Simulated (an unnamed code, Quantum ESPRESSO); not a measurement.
# Work function of Sr(111), 5 layers, part 2 of 5

Aim: the work function of each face of Sr(111), 5 layers, and how it moves with functional, pseudopotentials and boundary condition.

Quantum ESPRESSO 7.5; plane-wave DFT, PBE, GBRV ultrasoft pseudopotentials; geometry and cross-check by the unnamed code with PAW datasets.

So far. Step 2 (Relaxation with the unnamed code): The relaxation lowers the energy by 2 meV an atom. Held were the atoms numbered 3; the forces quoted are those on the free ones.

### 3. Self-consistent run

One self-consistent run gives the Fermi level and the density from which pp.x builds the potential.

Level of this step: plane-wave DFT, PBE, GBRV ultrasoft pseudopotentials (Quantum ESPRESSO 7.5).

scf.in

```
&control
  prefix = 'scf'
  outdir = './out'
  pseudo_dir = './pseudo'
  calculation = 'scf'
  tprnfor = .true.
/
&system
  ibrav = 0
  nat = 5
  ntyp = 1
  ecutwfc = 40
  ecutrho = 200
  occupations = 'smearing'
  smearing = 'mv'
  degauss = 0.02
/
&electrons
  conv_thr = 1e-07
  mixing_beta = 0.4
  electron_maxstep = 120
  mixing_mode = 'local-TF'
/
ATOMIC_SPECIES
  Sr  87.6200  sr_pbe_v1.uspp.F.UPF
CELL_PARAMETERS angstrom
  4.29920922958954 0.00000000000000 0.00000000000000
  2.14960461479477 3.72322440900906 0.00000000000000
  0.00000000000000 0.00000000000000 30.04115854670000
ATOMIC_POSITIONS crystal
  Sr  0.666666666667 0.666666666667 0.271201745115
  Sr  0.000000000000 -0.000000000000 0.384530949343
  Sr  0.333333333333 0.333333333333 0.500000000000
  Sr  0.666666666667 0.666666666667 0.615468942719
  Sr  0.000000000000 -0.000000000000 0.728798013034
K_POINTS automatic
  6 6 1 0 0 0
```

Command:

```
OMP_NUM_THREADS=1 mpirun -n 4 pw.x -nk 2 -in scf.in > scf.out
```

The program printed:

```text
Program PWSCF v.7.5 starts
[citation notice left out]

     Parallel version (MPI & OpenMP), running on       4 processor cores
     Number of MPI processes:                 4
     Threads/MPI process:                     1

     MPI processes distributed on     1 nodes
[...]
Current dimensions of program PWSCF are:
     Max number of different atomic species (ntypx) = 10
     Max number of k-points (npk) =  40000
     Max angular momentum in pseudopotentials (lmaxx) =  4
     Message from routine setup:
     using ibrav=0 with symmetry is DISCOURAGED, use correct ibrav instead

     K-points division:     npool     =       2
     R & G space division:  proc/nbgrp/npool/nimage =       2
     Subspace diagonalization in iterative solution of the eigenvalue problem:
     a serial algorithm will be used

     Parallelization info
     --------------------
     sticks:   dense  smooth     PW     G-vecs:    dense   smooth      PW
     Min         456     366    105                77524    55528    8833
     Max         457     367    106                77543    55545    8840
     Sum         913     733    211               155067   111073   17673

     Using Slab Decomposition

     bravais-lattice index     =            0
     lattice parameter (alat)  =       8.1243  a.u.
     unit-cell volume          =    3245.0476 (a.u.)^3
     number of atoms/cell      =            5
     number of atomic types    =            1
     number of electrons       =        50.00
     number of Kohn-Sham states=           30
     kinetic-energy cutoff     =      40.0000  Ry
     charge density cutoff     =     200.0000  Ry
     scf convergence threshold =      1.0E-07
     mixing beta               =       0.4000
     number of iterations used =            8  local-TF  mixing
     Exchange-correlation= SLA  PW   PBE  PBE
                           (   1   4   3   4   0   0   0)

     celldm(1)=   8.124328  celldm(2)=   0.000000  celldm(3)=   0.000000
     celldm(4)=   0.000000  celldm(5)=   0.000000  celldm(6)=   0.000000

     crystal axes: (cart. coord. in units of alat)
               a(1) = (   1.000000   0.000000   0.000000 )
               a(2) = (   0.500000   0.866025   0.000000 )
               a(3) = (   0.000000   0.000000   6.987601 )

     reciprocal axes: (cart. coord. in units 2 pi/alat)
               b(1) = (  1.000000 -0.577350  0.000000 )
               b(2) = (  0.000000  1.154701  0.000000 )
               b(3) = (  0.000000  0.000000  0.143111 )

     PseudoPot. # 1 for Sr read from file:
     ./pseudo/sr_pbe_v1.uspp.F.UPF
     Pseudo is Ultrasoft + core correction, Zval = 10.0
     Generated by new atomic code, or converted to UPF format
     Using radial grid of  883 points,  6 beta functions with:
                l(1) =   0
                l(2) =   0
                l(3) =   1
                l(4) =   1
                l(5) =   2
                l(6) =   2
     Q(r) pseudized with  6 coefficients,  rinner =    1.400   1.400   1.400
                                                       1.400   1.400

     atomic species   valence    mass     pseudopotential
     Sr               10.00    87.62000     Sr( 1.00)

     12 Sym. Ops., with inversion, found ( 6 have fractional translation)

   Cartesian axes

     site n.     atom                  positions (alat units)
         1        Sr     tau(   1) = (   1.0000000   0.5773503   1.8950496  )
         2        Sr     tau(   2) = (   0.0000000   0.0000000   2.6869488  )
         3        Sr     tau(   3) = (   0.5000000   0.2886751   3.4938005  )
         4        Sr     tau(   4) = (   1.0000000   0.5773503   4.3006514  )
         5        Sr     tau(   5) = (   0.0000000   0.0000000   5.0925497  )

     number of k points=     7  Marzari-Vanderbilt smearing, width (Ry)=  0.0200
                       cart. coord. in units 2pi/alat
        k(    1) = (   0.0000000   0.0000000   0.0000000), wk =   0.0555556
        k(    2) = (   0.0000000   0.1924501   0.0000000), wk =   0.3333333
        k(    3) = (   0.0000000   0.3849002   0.0000000), wk =   0.3333333
        k(    4) = (   0.0000000  -0.5773503   0.0000000), wk =   0.1666667
        k(    5) = (   0.1666667   0.2886751   0.0000000), wk =   0.3333333
        k(    6) = (   0.1666667  -0.6735753   0.0000000), wk =   0.6666667
        k(    7) = (   0.3333333  -0.5773503   0.0000000), wk =   0.1111111

     Dense  grid:   155067 G-vectors     FFT dimensions: (  45,  45, 256)

     Smooth grid:   111073 G-vectors     FFT dimensions: (  36,  36, 240)

     Check: negative core charge=   -0.000001

     Initial potential from superposition of free atoms

     starting charge      49.8317, renormalised to      50.0000

     negative rho (up, down):  3.205E-01 0.000E+00
     Starting wfcs are   65 randomized atomic wfcs

     Self-consistent Calculation

     iteration #  1     ecut=    40.00 Ry     beta= 0.40
     Davidson diagonalization with overlap
     ethr =  1.00E-02,  avg # of iterations =  2.0

     negative rho (up, down):  3.214E-01 0.000E+00

     total energy              =    -350.71302143 Ry
     estimated scf accuracy    <       0.72526987 Ry

     iteration #  2     ecut=    40.00 Ry     beta= 0.40
[...]
negative rho (up, down):  3.248E-01 0.000E+00

[...]
total energy              =    -350.64162567 Ry
     estimated scf accuracy    <       0.42439893 Ry

     iteration #  3     ecut=    40.00 Ry     beta= 0.40
[...]
negative rho (up, down):  3.275E-01 0.000E+00

[...]
total energy              =    -350.67406630 Ry
     estimated scf accuracy    <       0.02792048 Ry

     iteration #  4     ecut=    40.00 Ry     beta= 0.40
[...]
negative rho (up, down):  3.301E-01 0.000E+00

[...]
total energy              =    -350.67616647 Ry
     estimated scf accuracy    <       0.01690912 Ry

     iteration #  5     ecut=    40.00 Ry     beta= 0.40
[...]
negative rho (up, down):  3.319E-01 0.000E+00

[...]
total energy              =    -350.67632426 Ry
     estimated scf accuracy    <       0.00370691 Ry

     iteration #  6     ecut=    40.00 Ry     beta= 0.40
[...]
negative rho (up, down):  3.330E-01 0.000E+00

[...]
total energy              =    -350.67631812 Ry
     estimated scf accuracy    <       0.00147662 Ry

     iteration #  7     ecut=    40.00 Ry     beta= 0.40
[...]
negative rho (up, down):  3.330E-01 0.000E+00

[...]
total energy              =    -350.67640813 Ry
     estimated scf accuracy    <       0.00583931 Ry

     iteration #  8     ecut=    40.00 Ry     beta= 0.40
[...]
negative rho (up, down):  3.326E-01 0.000E+00

[...]
total energy              =    -350.67595626 Ry
     estimated scf accuracy    <       0.00393345 Ry

     iteration #  9     ecut=    40.00 Ry     beta= 0.40
[...]
negative rho (up, down):  3.326E-01 0.000E+00

[...]
total energy              =    -350.67618610 Ry
     estimated scf accuracy    <       0.00016120 Ry

     iteration # 10     ecut=    40.00 Ry     beta= 0.40
[...]
negative rho (up, down):  3.322E-01 0.000E+00

[...]
total energy              =    -350.67625651 Ry
     estimated scf accuracy    <       0.00014635 Ry

     iteration # 11     ecut=    40.00 Ry     beta= 0.40
[...]
negative rho (up, down):  3.322E-01 0.000E+00

[...]
total energy              =    -350.67628845 Ry
     estimated scf accuracy    <       0.00010454 Ry

     iteration # 12     ecut=    40.00 Ry     beta= 0.40
[...]
negative rho (up, down):  3.325E-01 0.000E+00

[...]
total energy              =    -350.67628375 Ry
     estimated scf accuracy    <       0.00008378 Ry

     iteration # 13     ecut=    40.00 Ry     beta= 0.40
[...]
negative rho (up, down):  3.324E-01 0.000E+00

[...]
total energy              =    -350.67629270 Ry
     estimated scf accuracy    <       0.00000572 Ry

     iteration # 14     ecut=    40.00 Ry     beta= 0.40
[...]
negative rho (up, down):  3.324E-01 0.000E+00

[...]
total energy              =    -350.67629303 Ry
     estimated scf accuracy    <       0.00000199 Ry

     iteration # 15     ecut=    40.00 Ry     beta= 0.40
[...]
negative rho (up, down):  3.324E-01 0.000E+00

[...]
total energy              =    -350.67629338 Ry
     estimated scf accuracy    <       0.00000170 Ry

     iteration # 16     ecut=    40.00 Ry     beta= 0.40
[...]
negative rho (up, down):  3.324E-01 0.000E+00

[...]
End of self-consistent calculation

          k = 0.0000 0.0000 0.0000 ( 13873 PWs)   bands (ev):

   -35.0429 -35.0428 -34.7062 -34.6670 -34.6664 -17.0902 -17.0900 -16.9195
   -16.9195 -16.9194 -16.9194 -16.7572 -16.6660 -16.6183 -16.6183 -16.6142
   -16.5776 -16.5776 -16.5752 -16.5752  -1.6338  -1.3288  -0.8015  -0.1333
     0.5040   2.0112   2.2173   2.5787   3.0613   3.6326

          k = 0.0000 0.1925 0.0000 ( 13822 PWs)   bands (ev):

   -35.0408 -35.0407 -34.7040 -34.6649 -34.6644 -17.0846 -17.0844 -16.9548
   -16.9547 -16.9278 -16.9277 -16.7469 -16.6769 -16.6394 -16.6276 -16.6241
   -16.6100 -16.6025 -16.5859 -16.5826  -1.2536  -0.9573  -0.4410   0.2205
     0.8688   2.0303   2.3276   2.6557   3.0274   3.3992

          k = 0.0000 0.3849 0.0000 ( 13868 PWs)   bands (ev):

   -35.0367 -35.0366 -34.6995 -34.6608 -34.6605 -17.0736 -17.0735 -17.0236
   -17.0235 -16.9444 -16.9443 -16.7358 -16.7323 -16.6804 -16.6669 -16.6460
   -16.6423 -16.6218 -16.6025 -16.5974  -0.2398   0.0134   0.4629   1.0437
     1.6400   2.0544   2.3619   2.4997   2.5870   2.6283

          k = 0.0000-0.5774 0.0000 ( 13882 PWs)   bands (ev):

   -35.0346 -35.0346 -34.6973 -34.6587 -34.6586 -17.0683 -17.0682 -17.0573
   -17.0573 -16.9526 -16.9525 -16.7682 -16.7416 -16.7136 -16.6662 -16.6551
   -16.6502 -16.6279 -16.6107 -16.6048   0.8298   0.9854   1.1779   1.2681
     1.2800   1.9703   2.0915   2.2506   2.2794   2.5282

          k = 0.1667 0.2887 0.0000 ( 13860 PWs)   bands (ev):

   -35.0377 -35.0377 -34.7006 -34.6618 -34.6615 -17.0763 -17.0762 -17.0000
   -16.9999 -16.9470 -16.9469 -16.7333 -16.7121 -16.6642 -16.6574 -16.6407
   -16.6369 -16.6202 -16.6037 -16.6001  -0.5488  -0.2757   0.2086   0.8387
     1.4811   2.0857   2.4990   2.6246   2.7450   2.8464

          k = 0.1667-0.6736 0.0000 ( 13866 PWs)   bands (ev):

   -35.0346 -35.0346 -34.6973 -34.6587 -34.6586 -17.0681 -17.0680 -17.0399
   -17.0398 -16.9707 -16.9706 -16.7503 -16.7305 -16.6976 -16.6819 -16.6590
   -16.6418 -16.6359 -16.6238 -16.6186   0.6287   0.8266   1.1810   1.5944
     1.8685   2.0249   2.2028   2.3215   2.4559   2.5215

[...]
the Fermi energy is     1.9090 ev

!    total energy              =    -350.67629342 Ry
     estimated scf accuracy    <       0.00000005 Ry
     smearing contrib. (-TS)   =      -0.00470198 Ry
     internal energy E=F+TS    =    -350.67159143 Ry

     The total energy is F=E-TS. E is the sum of the following terms:
     one-electron contribution =   -1115.29157942 Ry
     hartree contribution      =     556.40622668 Ry
     xc contribution           =     -90.56505194 Ry
     ewald contribution        =     298.77881325 Ry

     convergence has been achieved in  16 iterations

     negative rho (up, down):  3.324E-01 0.000E+00

     Forces acting on atoms (cartesian axes, Ry/au):

     atom    1 type  1   force =     0.00000000    0.00000000   -0.00030630
     atom    2 type  1   force =     0.00000000   -0.00000000   -0.00000680
     atom    3 type  1   force =    -0.00000000    0.00000000    0.00000000
     atom    4 type  1   force =     0.00000000    0.00000000    0.00000680
     atom    5 type  1   force =     0.00000000    0.00000000    0.00030630

     Total force =     0.000433     Total SCF correction =     0.000848
     SCF correction compared to forces is large: reduce conv_thr to get better values

[...]
=------------------------------------------------------------------------------=
   JOB DONE.
=------------------------------------------------------------------------------=
```

Hardware: 4 MPI ranks of Arm Neoverse V2, shared host.

Read from the output:

- free energy: -4771.1940 eV
- Fermi energy: 1.909 eV

The run needed 16 iterations to bring the estimated error under 1e-07 Ry; the largest force on any atom, held or free, is 0.01 eV/Å.

### 4. Potential by pp.x

The vacuum level is read from the electrostatic potential (plot_num = 11), averaged over planes.

pot.in

```
&inputpp
  prefix = 'scf'
  outdir = './out'
  filplot = 'pot.dat'
  plot_num = 11
/
```

Command:

```
OMP_NUM_THREADS=1 mpirun -n 4 pp.x -in pot.in > pot.out
```

The program printed:

```text
[banner, memory and clock lines left out]
Program POST-PROC v.7.5 starts

          URL

     ./out/scf.save/

     IMPORTANT: XC functional enforced from input :
     Exchange-correlation= PBE
                           (   1   4   3   4   0   0   0)
     Any further DFT definition will be discarded
     Please, verify this is what you really want

     Check: negative core charge=   -0.000001

     negative rho (up, down):  3.324E-01 0.000E+00

     Calling punch_plot, plot_num =  11
     Writing data to file  pot.dat
     Message from routine chdens:
     namelist plot not found or invalid, exiting
```

Numbers from this step:

```
work function of the upper face                                       : 2.648 eV
slope of the potential above                                          : 0.003930 eV/Å
upper vacuum line continued to the top atoms, over the Fermi level    : 2.627 eV
work function of the lower face                                       : 2.649 eV
slope of the potential below                                          : -0.002685 eV/Å
lower vacuum line continued to the bottom atoms, over the Fermi level : 2.634 eV
```

The potential energy, planar mean oscillates, so the rows of the table below give means over windows of 3.4 Å about each position, cut where the curve ends. Its maxima inside the range that stand out by 2 % of the span (Å: eV): 9.9: 1.45, 13.3: 1.56, 16.8: 1.56, 20.2: 1.45. Its minima: 8.1: -14.8, 11.5: -14.7, 15.0: -14.8, 18.5: -14.7, 21.9: -14.8.

Electrostatic potential energy of an electron; zero at the Fermi level. Table of potential energy, planar mean by z; means over each step:

```csv
z (Å),"potential energy, planar mean (eV)"
1.70,2.65
5.10,2.26
8.50,-4.39
11.90,-4.18
15.30,-4.20
18.70,-4.20
22.10,-4.41
25.50,2.50
28.90,2.65
```

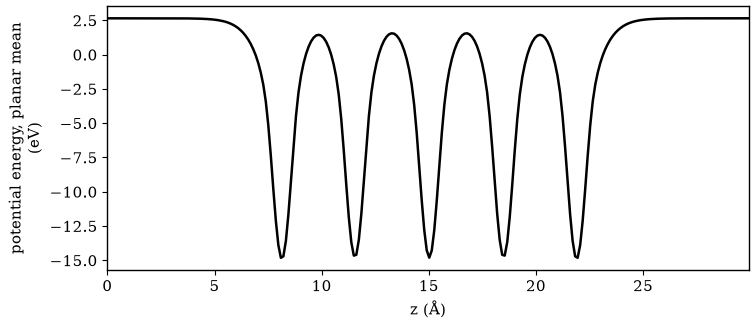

Potential energy, planar mean against z.

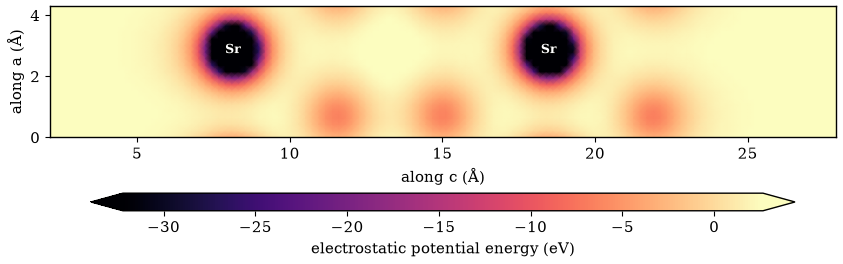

Electrostatic potential energy in the ca plane at fractional y = 0.667, with atoms of Sr within 0.2 Å of it. With pseudopotentials it is smooth inside the atoms' cores, unlike the true potential. The far vacuum is left out of the map.

A straight line through the vacuum has a slope of 4 meV/Å; the tail of the density may enter that fit.

### 5. Macroscopic average

A running mean over one period damps the atomic wiggles and leaves the mean of this pseudopotential's potential.

avg.in

```
1
pot.dat
1.0
342
3
6.6334860314
```

Command:

```
OMP_NUM_THREADS=1 average.x < avg.in > avg.out
```

The program printed:

```text
[banner, memory and clock lines left out]
Program AVERAGE v.7.5 starts

          URL

     Reading header from file  pot.dat
     Reading data from file  pot.dat
     Output written to file avg.dat

[...]
```

Numbers from this step:

```
average.x's running mean inside the slab, on the run's own zero                  : -2.172 eV
mean potential by an exact Fourier window inside the slab, on the run's own zero : -2.174 eV
```

The potential energy (planar mean) oscillates, so the rows of the table below give means over windows of 3.43 Å about each position, cut where the curve ends. Its maxima inside the range that stand out by 2 % of the span (Å: eV): 9.8: 1.45, 13.3: 1.56, 16.8: 1.56, 20.2: 1.44. Its minima: 8.2: -14.9, 11.6: -14.7, 15.0: -14.8, 18.4: -14.7, 21.9: -14.9.

Electrostatic potential energy of an electron; zero at the Fermi level; window 3.5103 Å. Table of potential energy by z; means over each step:

```csv
z (Å),planar mean (eV),running mean (eV)
1.72,2.65,2.65
5.15,2.22,1.40
8.58,-4.33,-4.20
12.01,-4.13,-4.10
15.44,-4.15,-4.09
18.87,-4.16,-4.17
22.30,-4.31,-3.46
25.73,2.55,2.32
29.16,2.65,2.65
```

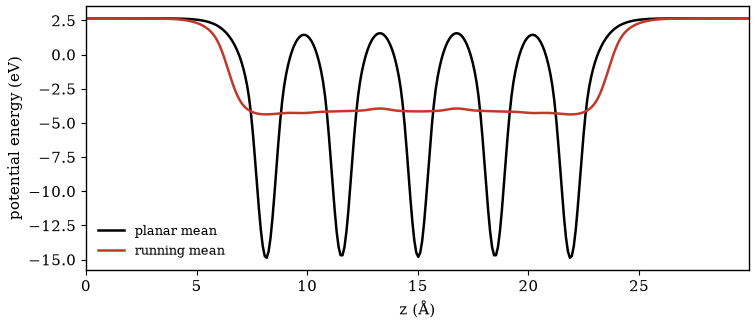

Potential energy against z.

Where the running mean is not flat inside, average.x's window, rounded to the grid, doesn't match the spacings there.

### 6. Valence density

plot_num = 0 writes the valence density.

rho.in

```
&inputpp
  prefix = 'scf'
  outdir = './out'
  filplot = 'rho.dat'
  plot_num = 0
/
```

Command:

```
OMP_NUM_THREADS=1 mpirun -n 4 pp.x -in rho.in > rho.out
```

The program printed:

```text
[banner, memory and clock lines left out]
Program POST-PROC v.7.5 starts

          URL

     ./out/scf.save/

     IMPORTANT: XC functional enforced from input :
     Exchange-correlation= PBE
                           (   1   4   3   4   0   0   0)
     Any further DFT definition will be discarded
     Please, verify this is what you really want

     Check: negative core charge=   -0.000001

     negative rho (up, down):  3.324E-01 0.000E+00

     Calling punch_plot, plot_num =   0
     Writing data to file  rho.dat
     Message from routine chdens:
     namelist plot not found or invalid, exiting
```

This step gave:

```
electrons by integration : 50.00 e
```

The valence density, planar mean oscillates, so the rows of the table below give means over windows of 3.46 Å about each position, cut where the curve ends. Its maxima inside the range that stand out by 2 % of the span (Å: e/Å³): 7.9: 0.389, 8.3: 0.388, 11.3: 0.387, 11.9: 0.385, 14.8: 0.387, 15.3: 0.387, 18.2: 0.385, 18.8: 0.387, 21.7: 0.388, 22.2: 0.389. Its minima: 8.1: 0.376, 9.9: 0.0434, 11.5: 0.373, 13.3: 0.0417, 15.0: 0.370, 16.8: 0.0417, 18.5: 0.373, 20.2: 0.0434, 21.9: 0.376.

Mean over planes. Valence density, planar mean against z; means over each step:

| z (Å) | valence density, planar mean (e/Å³) |
| --- | --- |
| 1.73 | 1.7e-5 |
| 5.19 | 0.00682 |
| 8.65 | 0.181 |
| 12.11 | 0.181 |
| 15.57 | 0.180 |
| 19.03 | 0.181 |
| 22.49 | 0.171 |
| 25.95 | 0.00124 |
| 29.41 | 3.0e-6 |

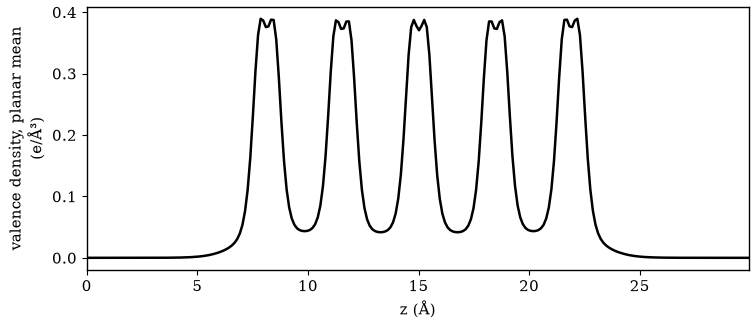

Valence density, planar mean against z.

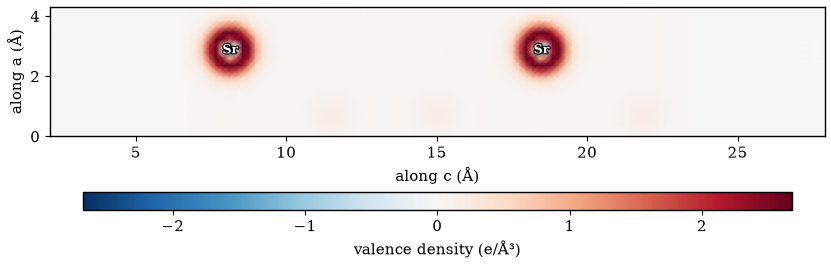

Valence density in the ca plane at fractional y = 0.667, with atoms of Sr within 0.2 Å of it. It is the smooth field of the valence electrons, not physical close to the nuclei. The far vacuum is left out of the map.

The density integrates to 50.000 electrons, as the 50 of the input ask.

[end of part 2 of 5]

[Logs are printed without paths, hosts, clocks, repeated set-up lines and the standing remarks that a program may print on its own settings, such as how far it seeks lower states.]

[Hosts, paths, dates, database ids (printed as entryN), source tags and the programs' standing remarks are cut or masked in the printed files.]

[Maps of the electrostatic potential energy from the unnamed code leave out the sawtooth potential of an applied field or a dipole correction, so their vacuum need not be flat; planar profiles and work functions include it.]
